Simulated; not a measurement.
Single-point calculation, with input and output: LaZn

The run: single-point calculation of LaZn (2 atoms in the cell). Method and program: DFT, PBE, paw_fr, spin-orbit coupling.

The structure was built on a prototype by a generator; it need not be a known phase. The run did not end well. Figures and captions count atoms from 1; the log counts them from 0 in places.

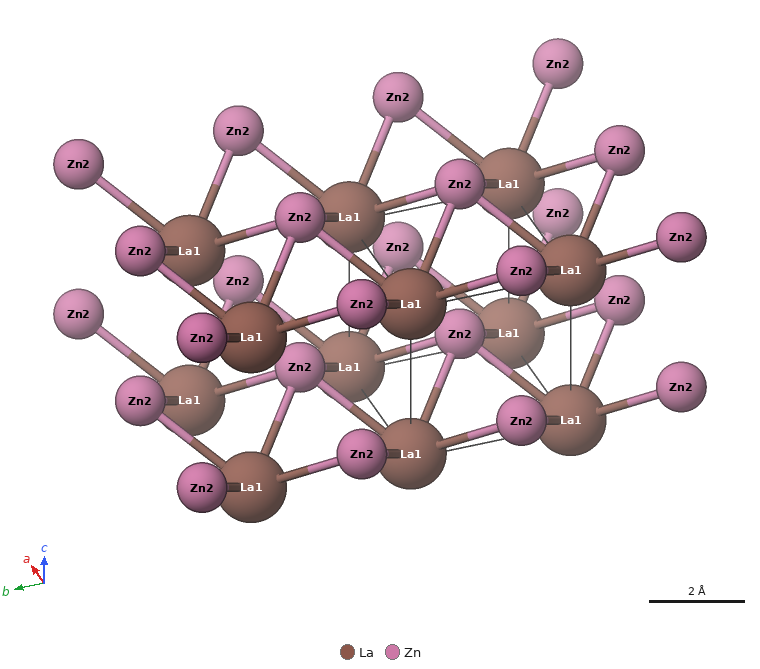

*The structure as given in the input (ball-and-stick view of the cell of the calculation, repeated 1 × 2 × 2, seen at an oblique angle; bonded neighbours outside the cell are drawn too; atoms are numbered from 1 in the order of the input).*

What the run reported

| quantity | value |
| --- | --- |
| outcome | stopped at the time limit |
| space group (tolerance 0.01 Å) | P4mm (99) |
| hardware | 2 threads of Arm Neoverse V1, 24 GiB of memory available, shared host |
| wall time | 58 s (CPU time 1.9 min) |
| peak memory | 0.89 GiB |

Settings chosen away from the usual ones: hamiltonian.pseudopotentials set to {"kind": "paw_fr"}; magnetization set to {"noncollinear": true, "spin_orbit": true}; scf.occupations.width set to 0.005 (from 0.15); scf.initial_density.chi_scale set to 0.0. The run was cut off by its time limit, so the output is incomplete.

Input
```yaml
crystal:
  lattice:
    - [3.6119607916, 0.0, 0.0]
    - [0.0, 3.6119607916, 0.0]
    - [0.0, 0.0, 3.7624591579]
  atoms:
    - { symbol: La, position: [0.0, 0.0, 0.0322755372] }
    - { symbol: Zn, position: [0.5, 0.5, 0.4314278271] }
basis:
  ecutwfc: 420
kpoints:
  mp_grid: { grid: [12, 12, 12] }
hamiltonian:
  xc: pbe
  pseudopotentials: { kind: paw_fr }
scf:
  occupations: { method: gaussian, width: 0.005 }
  initial_density: { chi_scale: 0.0 }
output:
  forces: true
  eigenvalues: true
  stress: true
magnetization:
  noncollinear: true
  spin_orbit: true
```

Command:
```bash
dft run input.yaml --threads 2 --pin off --max-ram 5120MiB --backend cpu --events-out ev --progress --plain --runs-dir out
```

The program's output
```
Engine: dft, aarch64-unknown-linux-gnu
Pseudopotentials: kind: paw_fr
Pseudopotential: La, paw_fr, valence charge 11, recommended cutoff 420 eV (normal), La.paw#standard-fr
Pseudopotential: Zn, paw_fr, valence charge 12, recommended cutoff 420 eV (normal), Zn.paw#standard-fr
Functional definition: PBE
  parameter kappa = 0.804
  parameter beta = 0.06672455060314922
  exchange = pbe_x(kappa = kappa, mu = beta*pi^2/3)
  correlation = pbe_c(beta = beta)
non-collinear run that drives no moment, with spin-orbit: no starting moment large enough to seed its density (crystal.atoms[].spin), no starting occupations that ask for one, no magnetisation constraint and no magnetic field, so the semilocal B_xc is pinned to zero
Crystal: 2 atoms, lattice volume = 49.086 Å³
Basis set: ecut = 420 eV, 957 PW (Γ), exchange–correlation on 50×50×54 points (8 copies of the dense FFT grid, shifted against one another)
Bands: 32, of which v1, the nominal top of the filled ones, is band 23 counted from 1 (22 counted from 0)
Symmetry: 8 space group operations + 8 with time reversal
Magnetic group: BNS 99.164 (UNI 824), of the structure as read, at distance tolerance 3.7e-5 Å
k-points: 196 of 1728 (time reversal used)
Projection manifold: j_resolved (fully-relativistic pseudo-atomic orbitals)
Non-local potential: La, projectors of the file, l = 0: 3, l = 1: 4, l = 2: 4, l = 3: 6
Non-local potential: Zn, projectors of the file, l = 0: 2, l = 1: 4, l = 2: 6, l = 3: 2
PAW form: soft (Blöchl's): semilocal exchange-correlation on the pseudo side does not see the compensation charge
PAW one-centre angular grid: La, 590 points (default); XC on 64 Gauss nodes
PAW one-centre angular grid: Zn, 590 points (default); XC on 64 Gauss nodes
Initial density: superposition of atomic densities (chi_scale 0, normalization cell)
Initial wavefunctions: pseudopotential atomic-orbital guess
Functional: x = pbe(κ = 0.804, μ = 0.2195149727645171), c = pbe(β = 0.06672455060314922)
SCF iter   1: F=—  HF=-9575.276144 eV  |F-HF|=—  |Δ(HF+E_count)|=         —  Δρ=5.42e-2  dr2=1.36e0  dr2_m=0.00e0 (ungated)  ethr=3.10e-3  |M|=0.00e0 ∫|m|=0.00e0 μB  |m|>n=0.0e0 m-floor=0.0e0 τ_xc=0.0e0  β_m=0.30  ⟨swp⟩=7.0  Hψ=37667  notcnv=0  defer=4
preconditioner: auto → none  [insulator: Δε(μ)=0.013 eV  Ē_g=9.448 eV  σ=0.005 eV  W_gap=0.86  n_scr=6 (ndim 8)  ℏωp=24.3 eV  f_vac=0.000  D(μ)=0.62/eV (n_scr^D=0)  ε∞_Penn≈7.6]
SCF iter   2: F=—  HF=-9574.929122 eV  |F-HF|=—  |Δ(HF+E_count)|=   3.47e-1  Δρ=1.45e-2  dr2=8.54e-2  dr2_m=0.00e0 (ungated)  ethr=3.10e-3  |M|=0.00e0 ∫|m|=0.00e0 μB  |m|>n=0.0e0 m-floor=0.0e0 τ_xc=0.0e0  β_m=0.30  ⟨swp⟩=2.6  Hψ=11978  notcnv=0  defer=806
SCF iter   3: F=—  HF=-9574.885540 eV  |F-HF|=—  |Δ(HF+E_count)|=   4.36e-2  Δρ=8.04e-3  dr2=3.25e-2  dr2_m=0.00e0 (ungated)  ethr=3.71e-4  |M|=0.00e0 ∫|m|=0.00e0 μB  |m|>n=0.0e0 m-floor=0.0e0 τ_xc=0.0e0  β_m=0.42  ⟨swp⟩=3.4  Hψ=12725  notcnv=0  defer=808
SCF iter   4: F=—  HF=-9574.872454 eV  |F-HF|=—  |Δ(HF+E_count)|=   1.31e-2  Δρ=2.35e-3  dr2=2.11e-3  dr2_m=0.00e0 (ungated)  ethr=1.41e-4  |M|=0.00e0 ∫|m|=0.00e0 μB  |m|>n=0.0e0 m-floor=0.0e0 τ_xc=0.0e0  β_m=0.53  ⟨swp⟩=4.4  Hψ=11765  notcnv=0  defer=808
SCF iter   5: F=—  HF=-9574.872286 eV  |F-HF|=—  |Δ(HF+E_count)|=   1.67e-4  Δρ=8.29e-4  dr2=2.03e-4  dr2_m=0.00e0 (ungated)  ethr=9.18e-6  |M|=0.00e0 ∫|m|=0.00e0 μB  |m|>n=0.0e0 m-floor=0.0e0 τ_xc=0.0e0  β_m=0.60  ⟨swp⟩=2.6  Hψ=9685  notcnv=0  defer=808
SCF iter   6: F=—  HF=-9574.872338 eV  |F-HF|=—  |Δ(HF+E_count)|=   5.19e-5  Δρ=3.68e-4  dr2=3.34e-5  dr2_m=0.00e0 (ungated)  ethr=8.82e-7  |M|=0.00e0 ∫|m|=0.00e0 μB  |m|>n=0.0e0 m-floor=0.0e0 τ_xc=0.0e0  β_m=0.61  ⟨swp⟩=3.8  Hψ=12084  notcnv=0  defer=802
SCF iter   7: F=—  HF=-9574.872333 eV  |F-HF|=—  |Δ(HF+E_count)|=   4.68e-6  Δρ=6.18e-5  dr2=1.03e-6  dr2_m=0.00e0 (ungated)  ethr=1.45e-7  |M|=0.00e0 ∫|m|=0.00e0 μB  |m|>n=0.0e0 m-floor=0.0e0 τ_xc=0.0e0  β_m=0.68  ⟨swp⟩=2.4  Hψ=10436  notcnv=0  defer=802
```

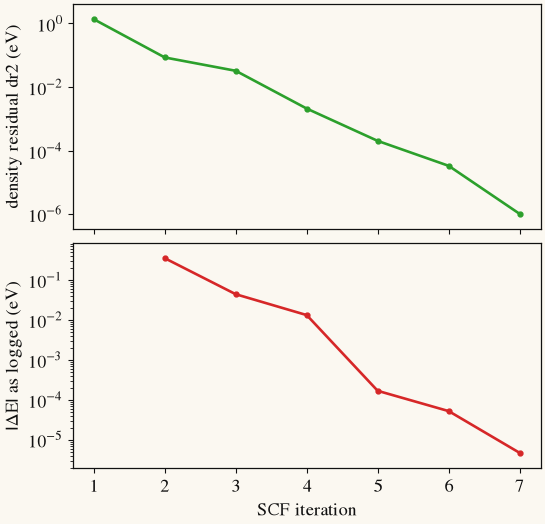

*Convergence of the self-consistent field: density residual dr2 and size of the energy change against the SCF iteration.*

The run ended after 7 iterations.
